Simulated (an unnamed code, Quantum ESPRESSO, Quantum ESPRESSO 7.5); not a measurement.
## Gate doping of 1T-SrClBr, 1 layer

How rigid are the bands of 1T-SrClBr, 1 layer under field-effect doping?

Calculated with Quantum ESPRESSO 7.5; plane-wave DFT, LDA, GBRV ultrasoft pseudopotentials (geometry by the unnamed code with PAW datasets; geometry under PBE).

## (1) The structure

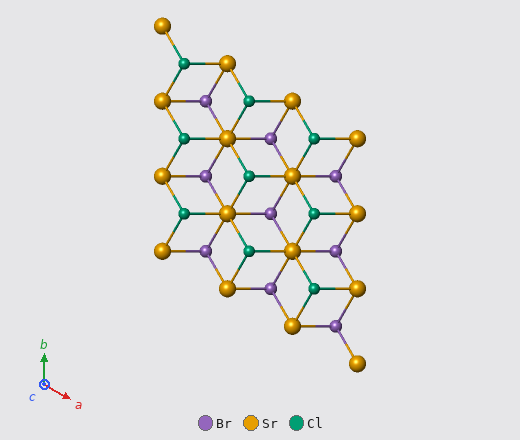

Start, viewed from above; bromine purple, strontium orange, chlorine teal. 3×3×1 cells are drawn. Some periodic images of atoms are drawn too.

The cell holds 3 atoms: 1 Br, 1 Sr and 1 Cl. Its edges and angles: a = 4.133 Å, b = 4.133 Å, c = 25.570 Å, α = 90.0°, β = 90.0°, γ = 120.0°. It derives from SrClBr. Vacuum lies along c.

This sheet is a model structure: its symmetry is held, and its stability is not tested here.

## (2) Geometry from the unnamed code

The geometry comes first, from a plane-wave PAW code, so that the later runs on this slab share one structure.

File input.yaml:

```yaml
crystal:
  lattice:
    - [4.133165, 0.0, 0.0]
    - [-2.0665825, 3.579425888, 0.0]
    - [0.0, 0.0, 25.5701222601]
  atoms:
    - { symbol: Br, position: [0.6666666667, 0.3333333333, 0.4301895739] }
    - { symbol: Sr, position: [0.0, 0.0, 0.5058808089] }
    - { symbol: Cl, position: [0.3333333333, 0.6666666667, 0.5698104261] }
kpoints:
  mp_grid: { grid: [6, 6, 1] }
hamiltonian:
  xc: pbe
scf:
  occupations: { method: fermi_dirac, width: 0.05 }
  convergence: { dr2_threshold: 1.0e-08 }
efield:
  axis: 3
  dipole_correction: true
  ramp_position: 0.97
  ramp_width: 0.04
relax:
  f_tol: 0.01
  cell: { fix: [c, alpha, beta] }
output:
  write_potential: true
  write_density: true
  volumetric_format: npy
```

Run with:

```console
$ dft run input.yaml --threads 4 --pin off --max-ram 8192MiB --backend cpu --events-out ev --progress --plain --runs-dir out
```

Numbers of over 12 decimals in the logs are rounded to 6 here.

The log of the run:

```text
Warning: relax.cell: scf.convergence.dr2_threshold = 1e-8 eV is looser than the 3e-10 eV advised for a relaxation that steers and ends on the stress (1e-10 eV for each atom of the cell: 3). What an SCF threshold leaves in a stress goes as its square root, and in the free energy as the threshold itself, and one threshold admits the most on a small cell: [figures from the program's tests cut] Set scf.convergence.dr2_threshold to 3e-10 eV or tighter. The threshold is an SCF's pass mark: one that does not reach it within its budget of iterations ends unconverged, or closes short of it on a stop that the run arms, and scf.convergence.dr2_threshold's page says what that costs each kind of run
Engine: dft, aarch64-unknown-linux-gnu
Pseudopotentials: kind: paw
Pseudopotential: Br, paw, valence charge 7, recommended cutoff 420 eV (normal), Br.paw
Pseudopotential: Sr, paw, valence charge 10, recommended cutoff 420 eV (normal), Sr.paw
Pseudopotential: Cl, paw, valence charge 7, recommended cutoff 420 eV (normal), Cl.paw
Functional definition: PBE
  parameter kappa = 0.804
  parameter beta = 0.066725
  exchange = pbe_x(kappa = kappa, mu = beta*pi^2/3)
  correlation = pbe_c(beta = beta)
Crystal: 3 atoms, lattice volume = 378.294 Å³
Basis set: ecut = 420 eV, 7297 PW (Γ), exchange–correlation on 60×60×360 points (8 copies of the dense FFT grid, shifted against one another)
Bands: 16, of which v1, the nominal top of the filled ones, is band 12 counted from 1 (11 counted from 0)
Symmetry: 6 space group operations
Space group: P3m1 (ITA 156), of the structure as read, at distance tolerance 7.2e-5 Å
k-points: 7 of 36 (time reversal used)
Non-local potential: Br, projectors of the file, l = 0: 2, l = 1: 2, l = 2: 2
Non-local potential: Sr, projectors of the file, l = 0: 3, l = 1: 2, l = 2: 2
Non-local potential: Cl, projectors of the file, l = 0: 2, l = 1: 2, l = 2: 2
PAW form: soft (Blöchl's): semilocal exchange-correlation on the pseudo side does not see the compensation charge
PAW one-centre angular grid: Br, 110 points (default); XC on 64 Gauss nodes
PAW one-centre angular grid: Sr, 110 points (default); XC on 64 Gauss nodes
PAW one-centre angular grid: Cl, 110 points (default); XC on 64 Gauss nodes
Initial density: superposition of atomic densities (neutral atoms: chi_scale 0, normalization atom), corrected by the library's trained network
Initial wavefunctions: pseudopotential atomic-orbital guess
Functional: x = pbe(κ = 0.804, μ = 0.219515), c = pbe(β = 0.066725)
SCF iter   1: F=—  HF=-7413.511649 eV  |F-HF|=—  |Δ(HF+E_count)|=         —  Δρ=4.42e-4  dr2=6.17e-3  ethr=1.77e-3  p=0.035 e·Å  D=1.66e-2 V/Å  ΔV_dip=-0.42 eV  dr2_dipole=7.82e-6  V_vac-E_F(+/−)=4.82/5.25 eV  ⟨swp⟩=14.9  Hψ=1211  notcnv=0
efield: sawtooth ramp at fractional position 0.9700 (set: `efield.ramp_position`, or a place that a band, a saddle search or an elastic batch's reference lends), width 0.0400; the density the first Hamiltonian is built on has a dipole p = 0.035 e·Å; the dipole correction subtracts the counter field D = 1.66e-2 V/Å, which shifts the + side's vacuum level by -0.42 eV against the − side's; the planar-averaged density in the ramp window peaks in size at 3.9e-7 e/Å³
preconditioner: auto → none  [insulator: Δε(μ)=4.510 eV  Ē_g=13.538 eV  σ=0.050 eV  W_gap=1.00  n_scr=14 (ndim 8)  ℏωp=9.0 eV  f_vac=0.721  D(μ)=0.00/eV (n_scr^D=0)  ε∞_Penn≈1.4]
SCF iter   2: F=—  HF=-7413.515824 eV  |F-HF|=—  |Δ(HF+E_count)|=   4.18e-3  Δρ=7.21e-4  dr2=8.59e-3  ethr=2.57e-5  p=0.038 e·Å  D=1.80e-2 V/Å  ΔV_dip=-0.46 eV  dr2_dipole=8.92e-5  V_vac-E_F(+/−)=4.99/5.45 eV  ⟨swp⟩=3.4  Hψ=307  notcnv=0
SCF iter   3: F=—  HF=-7413.513932 eV  |F-HF|=—  |Δ(HF+E_count)|=   1.89e-3  Δρ=2.15e-4  dr2=5.48e-4  ethr=2.57e-5  p=0.033 e·Å  D=1.57e-2 V/Å  ΔV_dip=-0.40 eV  dr2_dipole=2.69e-7  V_vac-E_F(+/−)=4.99/5.39 eV  ⟨swp⟩=2.0  Hψ=157  notcnv=0
SCF iter   4: F=—  HF=-7413.514626 eV  |F-HF|=—  |Δ(HF+E_count)|=   6.94e-4  Δρ=1.97e-4  dr2=6.10e-4  ethr=2.28e-6  p=0.037 e·Å  D=1.79e-2 V/Å  ΔV_dip=-0.46 eV  dr2_dipole=1.01e-4  V_vac-E_F(+/−)=4.98/5.43 eV  ⟨swp⟩=3.7  Hψ=238  notcnv=0
SCF iter   5: F=—  HF=-7413.514474 eV  |F-HF|=—  |Δ(HF+E_count)|=   1.53e-4  Δρ=6.44e-5  dr2=7.76e-5  ethr=2.28e-6  p=0.030 e·Å  D=1.46e-2 V/Å  ΔV_dip=-0.37 eV  dr2_dipole=8.81e-6  V_vac-E_F(+/−)=5.04/5.41 eV  ⟨swp⟩=2.0  Hψ=154  notcnv=0
SCF iter   6: F=—  HF=-7413.514464 eV  |F-HF|=—  |Δ(HF+E_count)|=   9.42e-6  Δρ=1.95e-5  dr2=7.28e-6  ethr=3.23e-7  p=0.032 e·Å  D=1.52e-2 V/Å  ΔV_dip=-0.39 eV  dr2_dipole=2.43e-9  V_vac-E_F(+/−)=5.03/5.42 eV  ⟨swp⟩=2.1  Hψ=174  notcnv=0
SCF iter   7: F=—  HF=-7413.514502 eV  |F-HF|=—  |Δ(HF+E_count)|=   3.82e-5  Δρ=1.13e-5  dr2=1.80e-6  ethr=3.03e-8  p=0.032 e·Å  D=1.52e-2 V/Å  ΔV_dip=-0.39 eV  dr2_dipole=3.57e-11  V_vac-E_F(+/−)=5.03/5.42 eV  ⟨swp⟩=2.0  Hψ=135  notcnv=0
SCF iter   8: F=-7413.514502 eV  HF=-7413.514502 eV  |F-HF|=4.11e-9  |Δ(HF+E_count)|=   4.44e-7  Δρ=1.37e-6  dr2=8.94e-9  ethr=4.17e-11  p=0.032 e·Å  D=1.52e-2 V/Å  ΔV_dip=-0.39 eV  dr2_dipole=7.37e-10  V_vac-E_F(+/−)=5.04/5.42 eV  ⟨swp⟩=10.4  Hψ=1026  notcnv=0
SCF 1 converged in 8 iterations: F = -7413.514502 eV  dr2 = 8.94e-9
  greatest PAW one-centre occupation: 0.987 electrons in one spin orbital (limit 2), on the Sr atom at site 1 (counted from 0), in its partial waves of l = 0
relax step   1: F+E_penalty+E_count = -7413.51450195 eV  Δ(F+E_penalty+E_count) = +0.000e0 eV  max|allowed force component| = 5.213e-1 eV/Å  Δτ_max = 0.0000 Å  P = +0.279 GPa  Ω = 378.294 Å³  fix = [c, alpha, beta]  reactions: c -0.618 GPa  (8 SCF iters, accepted)
Crystal: 3 atoms, lattice volume = 403.533 Å³
Basis set: ecut = 420 eV, 7891 PW (Γ), exchange–correlation on 60×60×360 points (8 copies of the dense FFT grid, shifted against one another)
Initial density: handed on by an earlier stage of this run
Initial wavefunctions: those handed on with the density
iter 1 solved again at ethr=3.97e-4 eV; its pass at ethr=3.10e-3 eV (dr2=9.54e-2 eV) is discarded
SCF iter   1: F=—  HF=-7413.708502 eV  |F-HF|=—  |Δ(HF+E_count)|=         —  Δρ=2.77e-3  dr2=9.53e-2  ethr=3.97e-4  p=0.034 e·Å  D=1.52e-2 V/Å  ΔV_dip=-0.39 eV  dr2_dipole=5.47e-4  V_vac-E_F(+/−)=4.93/5.32 eV  ⟨swp⟩=1.6  Hψ=1020  notcnv=0
[...]
relax step   4: F+E_penalty+E_count = -7413.77256728 eV  Δ(F+E_penalty+E_count) = -2.041e-2 eV  max|allowed force component| = 5.146e-2 eV/Å  Δτ_max = 0.0510 Å  P = +0.060 GPa  Ω = 449.843 Å³  energy of the carried Pulay correction = -4.974e-4 eV  fix = [c, alpha, beta]  reactions: c +0.049 GPa  (7 SCF iters, accepted)
[...]
relax step   5: F+E_penalty+E_count = -7413.77295380 eV  Δ(F+E_penalty+E_count) = -3.865e-4 eV  max|allowed force component| = 6.732e-2 eV/Å  Δτ_max = 0.0132 Å  P = -0.010 GPa  Ω = 452.520 Å³  energy of the carried Pulay correction = -5.143e-4 eV  fix = [c, alpha, beta]  reactions: c -0.006 GPa  (6 SCF iters, accepted)
[...]
relax step   6: F+E_penalty+E_count = -7413.77337805 eV  Δ(F+E_penalty+E_count) = -4.242e-4 eV  max|allowed force component| = 4.672e-3 eV/Å  Δτ_max = 0.0083 Å  P = -0.001 GPa  Ω = 452.079 Å³  energy of the carried Pulay correction = -5.115e-4 eV  fix = [c, alpha, beta]  reactions: c -0.002 GPa  (6 SCF iters, accepted)
Basis set: ecut = 420 eV, 8815 PW (Γ), exchange–correlation on 64×64×360 points (8 copies of the dense FFT grid, shifted against one another)
Initial wavefunctions: pseudopotential atomic-orbital guess (no wavefunctions were taken with the density)
iter 1 solved again at ethr=6.41e-6 eV; its pass at ethr=3.10e-3 eV (dr2=1.54e-3 eV) is discarded
SCF iter   1: F=—  HF=-7413.774109 eV  |F-HF|=—  |Δ(HF+E_count)|=         —  Δρ=5.97e-5  dr2=1.78e-6  ethr=6.41e-6  p=0.040 e·Å  D=1.60e-2 V/Å  ΔV_dip=-0.41 eV  dr2_dipole=2.08e-12  V_vac-E_F(+/−)=4.71/5.12 eV  ⟨swp⟩=3.1  Hψ=1448  notcnv=0
efield: sawtooth ramp at fractional position 0.9700 (set: `efield.ramp_position`, or a place that a band, a saddle search or an elastic batch's reference lends), width 0.0400; the density the first Hamiltonian is built on has a dipole p = 0.040 e·Å; the dipole correction subtracts the counter field D = 1.60e-2 V/Å, which shifts the + side's vacuum level by -0.41 eV against the − side's; the planar-averaged density in the ramp window peaks in size at 1.3e-7 e/Å³
eigensolver tolerance schedule: the retry pair's looser diagonalisation over-reported the residual by 861.25 of it (diagonalisation noise at an unbounded share of the residual, at the tolerance the schedule requests for it); recorded, not acted on — ethr = c·dr2/N_el stays at c = 1.0e-1
preconditioner: auto → Resta (q_TF=auto, 1.673 Å⁻¹)  ε∞=1.4  [insulator: Δε(μ)=5.314 eV  Ē_g=13.512 eV  σ=0.050 eV  W_gap=1.00  n_scr=30 (ndim 8)  ℏωp=8.2 eV  f_vac=0.744  D(μ)=0.00/eV (n_scr^D=0)  ε∞_Penn≈1.4  vacuum switching on, ρ_ref=1.3e-2 e/Å³]
SCF iter   2: F=—  HF=-7413.774334 eV  |F-HF|=—  |Δ(HF+E_count)|=   2.25e-4  Δρ=3.06e-5  dr2=4.62e-7  ethr=7.43e-9  p=0.040 e·Å  D=1.60e-2 V/Å  ΔV_dip=-0.41 eV  dr2_dipole=1.21e-11  V_vac-E_F(+/−)=4.71/5.12 eV  ⟨swp⟩=3.4  Hψ=246  notcnv=0
SCF iter   3: F=—  HF=-7413.774398 eV  |F-HF|=—  |Δ(HF+E_count)|=   6.39e-5  Δρ=3.68e-6  dr2=1.00e-7  ethr=1.92e-9  p=0.040 e·Å  D=1.60e-2 V/Å  ΔV_dip=-0.41 eV  dr2_dipole=1.23e-12  V_vac-E_F(+/−)=4.71/5.12 eV  ⟨swp⟩=2.0  Hψ=175  notcnv=0
SCF iter   4: F=-7413.774398 eV  HF=-7413.774398 eV  |F-HF|=8.35e-9  |Δ(HF+E_count)|=   4.79e-7  Δρ=7.66e-7  dr2=1.73e-9  ethr=4.17e-11  p=0.040 e·Å  D=1.60e-2 V/Å  ΔV_dip=-0.41 eV  dr2_dipole=1.19e-11  V_vac-E_F(+/−)=4.71/5.12 eV  ⟨swp⟩=14.9  Hψ=1093  notcnv=0
SCF 7 converged in 4 iterations: F = -7413.774398 eV  dr2 = 1.73e-9
relax step   7: F+E_penalty+E_count = -7413.77439805 eV  Δ(F+E_penalty+E_count) = -1.020e-3 eV  max|allowed force component| = 4.796e-3 eV/Å  Δτ_max = 0.0000 Å  P = +0.002 GPa  Ω = 452.079 Å³  fix = [c, alpha, beta]  reactions: c -0.001 GPa  stress off target by 3.94e-3 GPa on what of the cell is left free  SCF on the basis re-selected at this cell (its energy is not comparable with the rows above)  (4 SCF iters)
basis re-selected at this cell: Δ(F+E_penalty+E_count) = -1.020e-3 eV, ΔP = +0.004 GPa vs the last step (what re-selecting the basis moved, of the pressure what is left beyond the Pulay correction that the steps carried, after the strain that the cell walked since its last selection, with what the two solves' SCF thresholds leave and, on support functions, any second-order correction that the steps lacked; it is no measure of the basis error at this ecutwfc). The dense FFT grid was sized anew with the basis: this SCF ran on 32×32×180 points, the steps before it on 30×30×180, so part of this shift can come from that change (see relax.cell in the input reference). [rest of the remark cut]
WARN: The output density's exchange-correlation potential varies sharply where the density is thin. Do not read a vacuum level from v_tot or v_xc, or from such a field of the output density. On a cell that repeats whose density bears no net charge and no dipole along the vacuum's axis use v_es (v_loc + v_h of the components); under efield.dipole_correction with no amplitude use v_es + v_field, which holds any externa [...]
SCF converged after 4 iterations
Free energy (F): -7413.774398 eV
Harris-Foulkes:  -7413.774398 eV  (|F-HF|=8.35e-9)
Internal energy: -7413.774398 eV  (E = F + TS)
E sigma→0 (E₀):  -7413.774398 eV
Fermi energy:    -2.791151 eV
Dipole field:    D = 0.016012 V/Å  (p = 0.040004 e·Å, saw-weighted, corrected)
Work function:   Φ+ = 4.7083 eV   Φ− = 5.1178 eV
Levels:          The Fermi level and band energies are counted from a zero that moves with the ramp; work functions are not
--- Per-component energies (eV) ---
  E_band       = -345.225434
  E_kinetic    = 539.591391
  E_local      = -9829.495834  (includes V_loc(G=0)·N_el)
  E_nonlocal   = 300.690649
  E_hartree    = 4540.884021
  E_xc         = -545.689903
  E_vxc        = -388.469287  (∫ρ·V_xc dr)
  E_paw        = -5600.608407  (= ΣΔE_a)
  E_vpaw       = -49.189673  (= ΣTr[D̂ρ^β])
  E_aug_tail   = 0.000089  (compensation charges beyond the density's cutoff)
  E_efield     = 0.000320  (sawtooth field / dipole correction)
  E_vefield    = -0.121085  (∫n·V_field dr)
  E_ewald      = 3180.853275
  E_smearing   = -0.000000  (= −TS)
  E_closure    = 0.000000  (closes the sum)
  Σ components = -7413.774398   (vs F -7413.774398, Δ=0.00e0)
--- Forces (eV/Å), atoms counted from 1 ---
  atom   1  Br     0.00000000    -0.00000000     0.00339265
  atom   2  Sr     0.00000000     0.00000000    -0.00479666
  atom   3  Cl     0.00000000     0.00000000     0.00140316
  max |Σ_I F_I| component: 8.46e-7 eV/Å
--- Stress (GPa, compression-positive) ---
        0.003936       0.000000       0.000000
       -0.000000       0.003936      -0.000000
        0.000000      -0.000000      -0.001267
  P = ⅓ Tr σ = 0.0022 GPa (0.022 kbar)
--- Band table (eV; the first three rows and the last of 7) ---
  k-point 0: bands = [... 8 lower, -6.6929, -5.6248, -5.5185, -5.5185, -0.2044, 0.9323, 0.9323, 1.1626]
  k-point 1: bands = [... 8 lower, -6.6595, -5.8011, -5.5906, -5.5305, 0.2770, 0.7236, 1.2319, 1.2797]
  k-point 2: bands = [... 8 lower, -6.5995, -6.0288, -5.7179, -5.5692, 0.2823, 1.3687, 1.7000, 1.9004]
  k-point 6: bands = [... 8 lower, -6.5523, -6.0116, -5.9104, -5.7206, 1.0669, 1.0921, 1.4930, 2.6759]
--- Relaxed structure (6 steps of the walk, 6 accepted, 1 SCFs on fresh bases) ---
  F+E_penalty+E_count = -7413.77439805 eV   max|allowed force component| = 4.796e-3 eV/Å   (the final SCF, on the basis selected at the relaxed cell)
  cell:  # Å, volume = 452.0790 Å³
    - [4.518304, 0, 0]
    - [-2.259152, 3.912966, 0]
    - [0, 0, 25.5701222601]
  atoms:
    - { symbol: Br, position: [0.666667, 0.333333, 0.442175] }
    - { symbol: Sr, position: [-3.4473457512919375e-19, 0, 0.505379] }
    - { symbol: Cl, position: [0.333333, 0.666667, 0.558326] }
```

Elapsed: 16 s, on 4 threads of Arm Neoverse N1, shared host; peak memory 0.64 GiB.

Step by step:

```csv
step,energy less that of the first step (eV),largest force component (eV/Å),pressure (GPa),volume (Å³)
1,0.0000,0.5213,0.28,378.29
2,-0.1692,0.0971,0.51,403.53
3,-0.2377,0.1549,0.27,429.42
4,-0.2581,0.0515,0.06,449.84
5,-0.2585,0.0673,-0.01,452.52
6,-0.2589,0.0047,0.00,452.08
7*,-0.2599,0.0048,0.00,452.08
```

Relaxation steps marked * repeat the geometry before them on a plane-wave basis chosen anew for their cell, so energy and pressure can jump there.

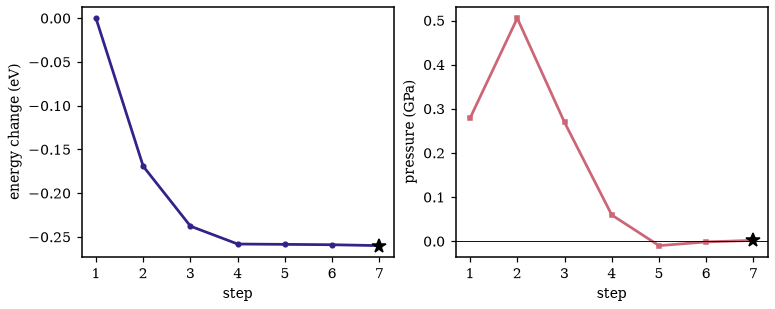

Energy and pressure along the relaxation. Stars mark steps on a basis chosen anew.

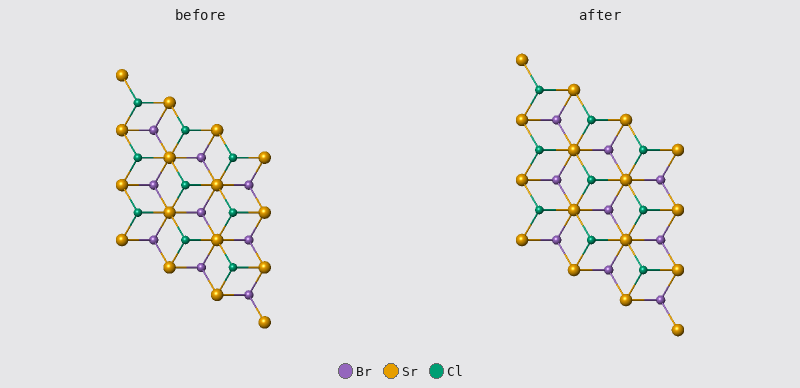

Before and after, at one scale.

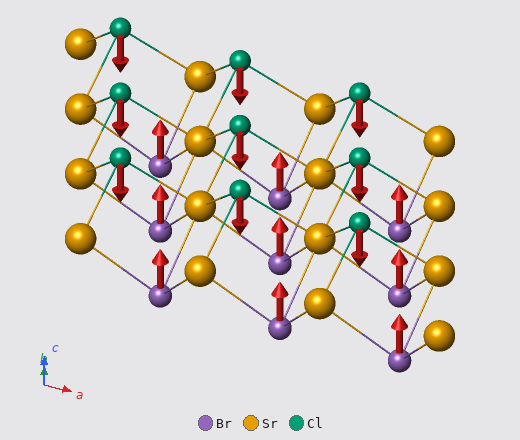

Displacements in the relaxation, exaggerated, measured against the changing cell; the longest in the cell stands for 0.31 Å. 3×3×1 cells are drawn. Some periodic images of atoms are drawn too.

| cell as run | before | after | change |
| --- | --- | --- | --- |
| a (Å) | 4.133 | 4.518 | +9.3 % |
| b (Å) | 4.133 | 4.518 | +9.3 % |

The atoms that moved most (Å, along periodic axes as changes of fractional coordinates times the final cell, across vacuum about the mean position):

| atom | dx | dy | dz | length |
| --- | --- | --- | --- | --- |
| Br1 | 0.000 | 0.000 | 0.306 | 0.306 |
| Cl3 | 0.000 | 0.000 | -0.294 | 0.294 |
| Sr2 | 0.000 | 0.000 | -0.013 | 0.013 |

The relaxed structure:

```xyz
3
Lattice="4.5183 0.0000 0.0000 -2.2592 3.9130 0.0000 0.0000 0.0000 25.5701" Properties=species:S:1:pos:R:3
Br    2.2592    1.3043   11.3065
Sr    0.0000    0.0000   12.9226
Cl    0.0000    2.6086   14.2765
```

This step gave:

```
free energy                                                      : -7413.7744 eV
Fermi energy                                                     : -2.791 eV
gap by band count                                                : 5.314 eV
symmetry operations                                              : 6
dipole along the normal                                          : 0.04000 e·Å
vacuum level at the upper face over a Fermi level inside the gap : 4.708 eV
vacuum level at the lower face over a Fermi level inside the gap : 5.118 eV
```

(Part 1 of 7 ends here.)

[Logs are printed without paths, hosts, clocks, repeated set-up lines and the standing remarks that a program may print on its own settings, such as how far it seeks lower states.]

[Hosts, paths, dates, database ids (printed as entryN), source tags and the programs' standing remarks are cut or masked in the printed files.]

[Maps of the electrostatic potential energy from the unnamed code leave out the sawtooth potential of an applied field or a dipole correction, so their vacuum need not be flat; planar profiles and work functions include it.]
